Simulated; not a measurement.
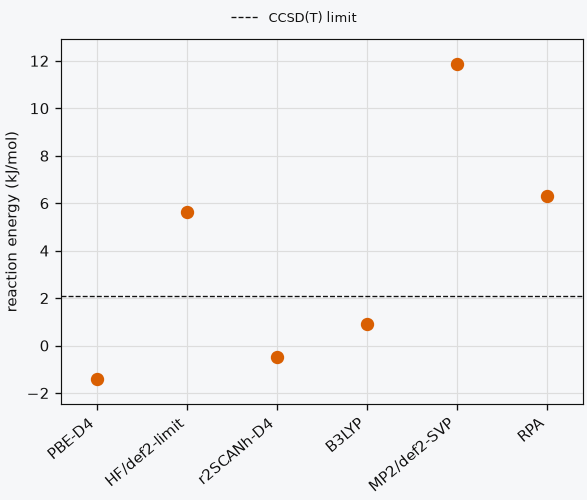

Electronic reaction energy of C₂H₇NSn (C[CH2][Sn][NH2]) [singlet] + SnH₂SO ([OH][Sn][SH]) [singlet] → CH₄OSSn (C[S][Sn][OH]) [singlet] + CH₅NSn ([CH3][Sn][NH2]) [singlet] (SMILES in brackets) at several levels (functionals in def2-TZVPP unless a basis is named), isolated molecules at PBE0-D4 triple-zeta geometries, minima by their frequencies, no zero-point or thermal terms. The line is frozen-core CCSD(T) at the basis limit (MP2 extrapolated from triple and quadruple zeta, plus CCSD(T) less MP2 in a smaller set). RPA holds a correlation term that converges slowly with the basis, so part of the distance to the limit is basis error. No dispersion term is added to B3LYP. The distance of MP2/def2-SVP to the limit includes basis error. Core potentials past Kr.

Q: What do zero-point energy and temperature add?

A: Zero-point change 2.1 kJ/mol; at 298.15 K and 1 bar the CCSD(T) limit plus thermal terms gives an enthalpy of reaction of 5.1 and a free energy of 1.9 kJ/mol (harmonic PBE0-D4 modes, ideal gas).

Q: What range do the values span, the line included?

A: From −1.4 kJ/mol (PBE-D4) to 11.9 kJ/mol (MP2/def2-SVP).

Note: outer-core shells are correlated without core-valence functions, which makes the correlated values less sure; spin-orbit coupling is left out, and with Sn it can shift these values; one conformer of each flexible molecule.
